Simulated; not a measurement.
Single-point calculation of H3F2

System: H3F2 (R-3m, 5 atoms in the cell).
Method: DFT PBE, scalar-relativistic, plane waves, PAW, no spin polarisation.

The structure was made by swapping elements on the sites of another compound; it need not be a known phase. It belongs to a series of runs on one base structure; here: anti-tetradymite type (R-3m, No. 166). Figures and captions count atoms from 1; the log counts them from 0 in places.

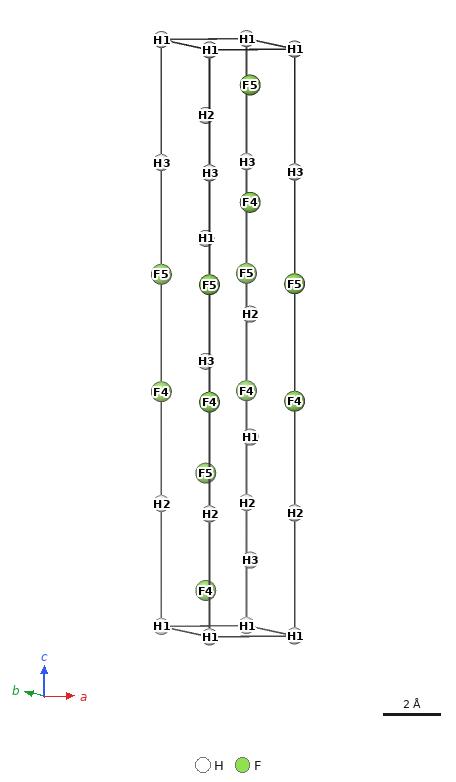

Fig. 1: The input geometry (ball-and-stick view of the cell 3 times as large as that of the calculation, set on its symmetry axes, seen at an oblique angle; atoms are numbered from 1 in the order of the input).

### Input
```yaml
crystal:
  lattice:
    - [1.5017573123, 0.8670399885, 6.9614069174]
    - [-1.5017573123, 0.8670399885, 6.9614069174]
    - [0.0, -1.734079977, 6.9614069174]
  atoms:
    - { symbol: H, position: [0.0, 0.0, 0.0] }
    - { symbol: H, position: [0.2095, 0.2095, 0.2095] }
    - { symbol: H, position: [0.7905, 0.7905, 0.7905] }
    - { symbol: F, position: [0.4, 0.4, 0.4] }
    - { symbol: F, position: [0.6, 0.6, 0.6] }
basis:
  ecutwfc: 420
kpoints:
  mp_grid: { grid: [6, 6, 6] }
hamiltonian:
  xc: pbe
scf:
  occupations: { method: gaussian, width: 0.1 }
  lower_state_search: "off"
output:
  forces: true
  stress: true
  eigenvalues: true
```

Machine: 1 thread of Arm Neoverse V2, 24 GiB of memory available, shared host.

Command:
```bash
dft run input.yaml --threads 1 --pin off --max-ram 2560MiB --backend cpu --events-out ev --progress --plain --runs-dir out
```

### The program's output
```
basis.fft_grid_basis auto: the FFT boxes are laid along the combinations [[1, 0, -1], [0, 1, -1], [0, 0, 1]] of the cell's own vectors, 3.004, 3.004 and 7.174 Å long. The dense box has 24×24×48 points. Along the cell's own vectors, as sized, it would have 48×48×48, 4.00 times as many. Of the 12 symmetry operations that the crystal satisfies within crystal.symmetry.tolerance (time reversal apart; of a slab, those that keep its plane) the dense box along the cell's own vectors carries 12, and the one as laid loses 8 of those. basis.fft_grid_basis: typed keeps the cell's own vectors: state it where this run's energies or levels are differenced outside the engine with another run's, or held beside a run that keeps those vectors.
Engine: dft, aarch64-unknown-linux-gnu
Pseudopotentials: kind: paw
Pseudopotential: H, paw, valence charge 1, recommended cutoff 420 eV (normal), H.paw
Pseudopotential: F, paw, valence charge 7, recommended cutoff 420 eV (normal), F.paw
Functional definition: PBE
  parameter kappa = 0.804
  parameter beta = 0.06672455060314922
  exchange = pbe_x(kappa = kappa, mu = beta*pi^2/3)
  correlation = pbe_c(beta = beta)
Crystal: 5 atoms, lattice volume = 54.386 Å³
Basis set: ecut = 420 eV, 1019 PW (Γ), FFT grids on a1−a3, a2−a3, a3, exchange–correlation on 48×48×96 points (8 copies of the dense FFT grid, shifted against one another)
Bands: 14, of which v1, the nominal top of the filled ones, is band 9 counted from 1 (8 counted from 0)
Symmetry: 12 space group operations
Space group: R-3m (ITA 166), of the structure as read, at distance tolerance 3.8e-5 Å
k-points: 32 of 216
Non-local potential: H, projectors of the file, l = 0: 2, l = 1: 1
Non-local potential: F, projectors of the file, l = 0: 2, l = 1: 2, l = 2: 1
PAW form: soft (Blöchl's): semilocal exchange-correlation on the pseudo side does not see the compensation charge
PAW one-centre angular grid: H, 110 points (default); XC on 64 Gauss nodes
PAW one-centre angular grid: F, 110 points (default); XC on 64 Gauss nodes
Initial density: superposition of atomic densities (neutral atoms: chi_scale 0, normalization atom), corrected by the library's trained network
Initial wavefunctions: pseudopotential atomic-orbital guess
Functional: x = pbe(κ = 0.804, μ = 0.2195149727645171), c = pbe(β = 0.06672455060314922)
SCF iter   1: F=—  HF=-1654.973880 eV  |F-HF|=—  |Δ(HF+E_count)|=         —  Δρ=1.11e-2  dr2=1.65e-1  ethr=1.77e-3  ⟨swp⟩=4.8  Hψ=2093  notcnv=0
preconditioner: auto → none  [metal: Δε(μ)=0.041 eV  Ē_g=9.605 eV  σ=0.100 eV  W_gap=0.23  n_scr=4 (ndim 8)  ℏωp=18.2 eV  f_vac=0.000  D(μ)=2.16/eV (n_scr^D=16)  sad-step TF]
SCF iter   2: F=—  HF=-1654.971000 eV  |F-HF|=—  |Δ(HF+E_count)|=   2.88e-3  Δρ=8.96e-3  dr2=1.19e-1  ethr=9.73e-4  ⟨swp⟩=1.2  Hψ=712  notcnv=0
SCF iter   3: F=—  HF=-1654.952440 eV  |F-HF|=—  |Δ(HF+E_count)|=   1.86e-2  Δρ=3.55e-3  dr2=1.14e-2  ethr=7.03e-4  ⟨swp⟩=1.9  Hψ=476  notcnv=0
SCF iter   4: F=—  HF=-1654.951771 eV  |F-HF|=—  |Δ(HF+E_count)|=   6.70e-4  Δρ=1.13e-3  dr2=8.75e-4  ethr=6.68e-5  ⟨swp⟩=1.0  Hψ=416  notcnv=0
SCF iter   5: F=—  HF=-1654.951912 eV  |F-HF|=—  |Δ(HF+E_count)|=   1.41e-4  Δρ=1.26e-4  dr2=5.30e-6  ethr=5.15e-6  ⟨swp⟩=1.7  Hψ=450  notcnv=0
SCF iter   6: F=—  HF=-1654.951885 eV  |F-HF|=—  |Δ(HF+E_count)|=   2.74e-5  Δρ=2.71e-5  dr2=5.60e-7  ethr=3.12e-8  ⟨swp⟩=2.1  Hψ=656  notcnv=0  defer=28
SCF iter   7: F=-1654.951885 eV  HF=-1654.951885 eV  |F-HF|=7.02e-9  |Δ(HF+E_count)|=   1.35e-7  Δρ=3.53e-6  dr2=6.49e-9  ethr=5.88e-10  ⟨swp⟩=7.6  Hψ=1888  notcnv=0
SCF 1 converged in 7 iterations: F = -1654.951885 eV  dr2 = 6.49e-9
  greatest PAW one-centre occupation: 0.935 electrons in one spin orbital (limit 2), on the F atom at site 4 (counted from 0), in its partial waves of l = 0
```

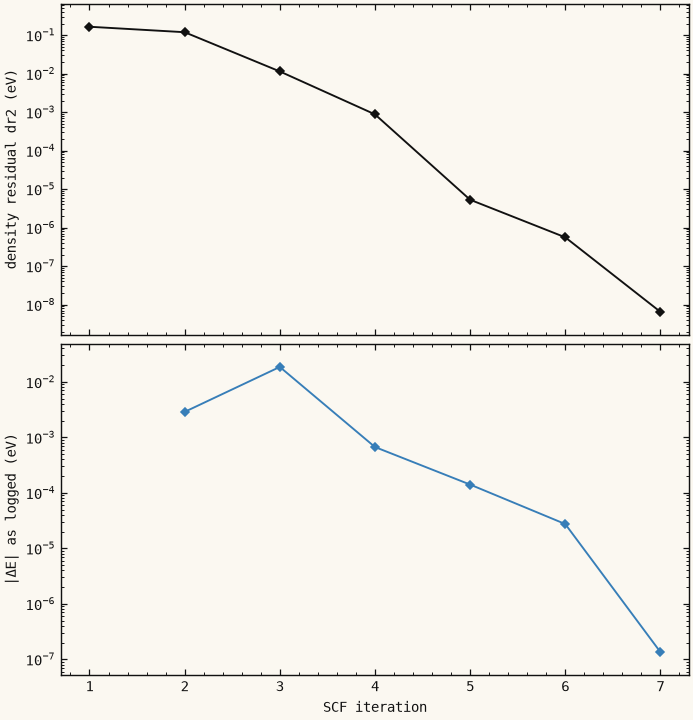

Fig. 2: Convergence of the self-consistent field: density residual dr2 and size of the energy change against the SCF iteration. The residual falls at every step.

```
SCF converged after 7 iterations
Free energy (F): -1654.951885 eV
Harris-Foulkes:  -1654.951885 eV  (|F-HF|=7.02e-9)
Internal energy: -1654.941688 eV  (E = F + TS)
E sigma→0 (E₀):  -1654.946786 eV
Entropy (-TS):   -0.010197 eV (-2.039 meV/atom)
Fermi energy:    -1.997018 eV
--- Per-component energies (eV) ---
  E_band       = -152.559982
  E_kinetic    = 426.944853
  E_local      = -1508.920978  (includes V_loc(G=0)·N_el)
  E_nonlocal   = 148.971363
  E_hartree    = 567.988301
  E_xc         = -176.120741
  E_vxc        = -225.712868  (∫ρ·V_xc dr)
  E_paw        = -399.186258  (= ΣΔE_a)
  E_vpaw       = -129.819081  (= ΣTr[D̂ρ^β])
  E_aug_tail   = 0.002323  (compensation charges beyond the density's cutoff)
  E_ewald      = -714.620552
  E_smearing   = -0.010197  (= −TS)
  E_closure    = -0.000000  (closes the sum)
  Σ components = -1654.951885   (vs F -1654.951885, Δ=0.00e0)
--- Forces (eV/Å), atoms counted from 1 ---
  atom   1  H     -0.00000000     0.00000000    -0.00000000
  atom   2  H     -0.00000000     0.00000000     0.83763510
  atom   3  H     -0.00000000    -0.00000000    -0.83763510
  atom   4  F      0.00000000     0.00000000     0.12104417
  atom   5  F      0.00000000    -0.00000000    -0.12104417
  max |Σ_I F_I| component: 3.05e-16 eV/Å
--- Stress (GPa, compression-positive) ---
      -15.476033       0.000000       0.000000
        0.000000     -15.476033      -0.000000
        0.000000      -0.000000     -22.147015
  P = ⅓ Tr σ = -17.6997 GPa (-176.997 kbar)
--- Band table (eV; the first three rows and the last of 32) ---
  k-point 0: bands = ["-23.2632", "-23.1483", "-6.8789", "-5.0010", "-4.3538", "-3.7438", "-3.7438", "-3.7114", "-3.7114", "-0.5520", "-0.3168", "9.9220", "10.1073", "14.5384"]
  k-point 1: bands = ["-23.1884", "-23.0890", "-6.4973", "-5.2346", "-4.8944", "-4.1344", "-3.8345", "-3.7754", "-2.8846", "-0.7127", "-0.0191", "9.8012", "10.1603", "12.7355"]
  k-point 2: bands = ["-23.0315", "-22.9709", "-6.0184", "-5.5224", "-5.2991", "-4.3339", "-4.0004", "-3.9100", "-1.9894", "-0.9731", "0.1824", "8.3669", "9.4905", "10.4857"]
  k-point 31: bands = ["-23.2571", "-23.1547", "-6.2982", "-6.2834", "-3.7465", "-3.7465", "-3.7088", "-3.7088", "-2.6331", "-2.4364", "0.6457", "8.4651", "12.8968", "12.9368"]
```

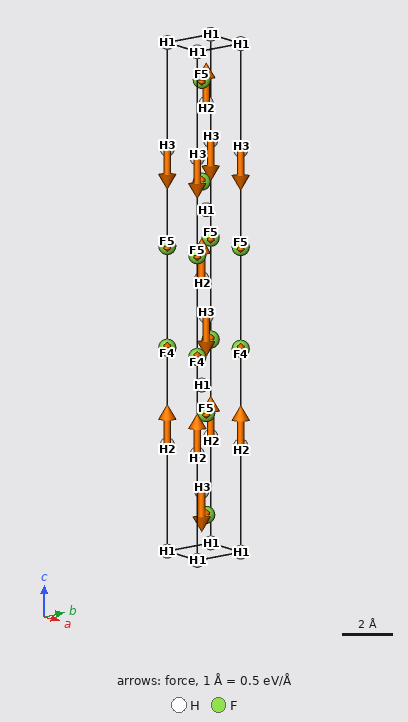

Fig. 3: Forces on the atoms as orange arrows (ball-and-stick view of the cell 3 times as large as that of the calculation, set on its symmetry axes, seen slightly off an axis; atoms are numbered from 1 in the order of the input). The largest act on H2, H3 (0.84 eV/Å). The geometry is not a stationary point of this energy.

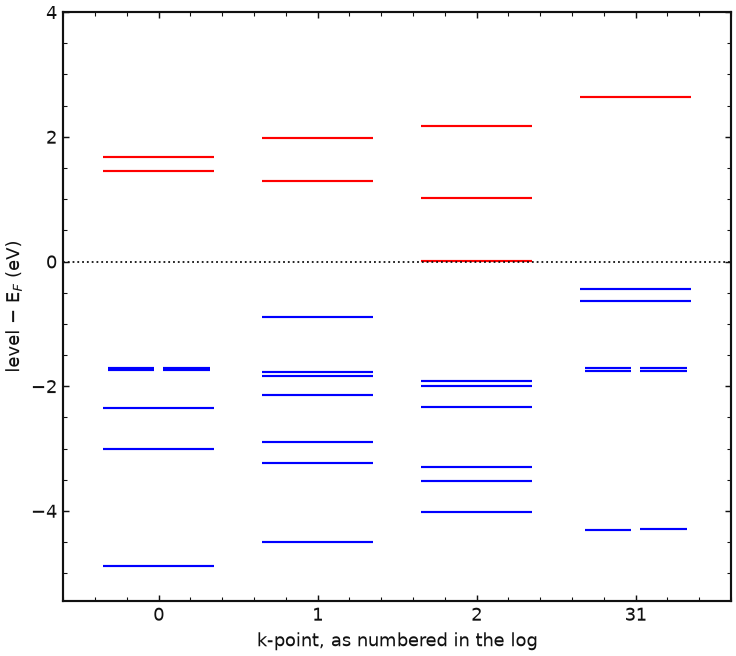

Fig. 4: Kohn–Sham levels near the Fermi level (dotted) at the few k-points that the log prints; levels within 0.02 eV of each other stand side by side. The system is metallic on the full mesh.

### Results in brief

| quantity | value |
| --- | --- |
| outcome | converged |
| space group (tolerance 0.01 Å) | R-3m (166) |
| electrons treated | 17 |
| free energy | −1654.9519 eV |
| Fermi energy | −1.997 eV |
| gap on the k-point mesh | none (metallic) |
| pressure | −17.70 GPa |
| largest force (length of the vector) | 0.838 eV/Å |
| wall time | 1.2 s |
| peak memory | 0.28 GiB |

### Notes

The cell holds an odd number of electrons but the run has no spin polarisation, so it comes out as a metal. The cell is under a tension of 17.7 GPa at this level, so it is not at its equilibrium volume.
